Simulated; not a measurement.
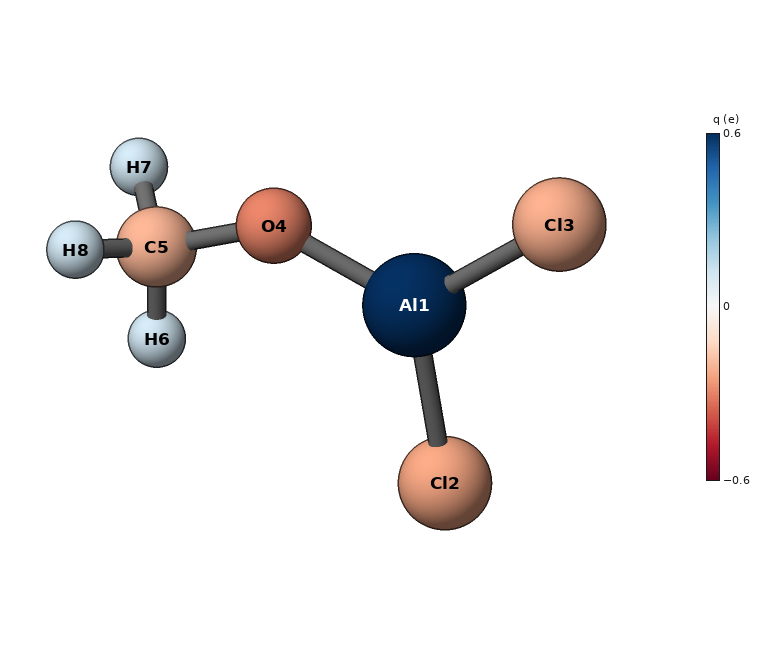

Atoms are coloured by their Mulliken charges. The computed structure is the end point of a PBE0-D4/def2-TZVP optimisation. Method: RKS PBE0-D4/def2-TZVP.

List the Mulliken charges.

```json
{"atom": "Al1", "value (e)": "0.60"}
{"atom": "Cl2", "value (e)": "−0.24"}
{"atom": "Cl3", "value (e)": "−0.22"}
{"atom": "O4", "value (e)": "−0.30"}
{"atom": "C5", "value (e)": "−0.21"}
{"atom": "H6", "value (e)": "0.12"}
{"atom": "H7", "value (e)": "0.13"}
{"atom": "H8", "value (e)": "0.13"}
```

Mulliken values depend strongly on the basis set and can even reverse the polarity of a bond.

Timing: the PBE0-D4/def2-TZVP relaxation behind this (8 atoms in its input) took 10 s (wall time) on one NVIDIA H100 GPU, with 4 threads of AMD EPYC 7R13. The host and GPU were shared, and the program was a development build.
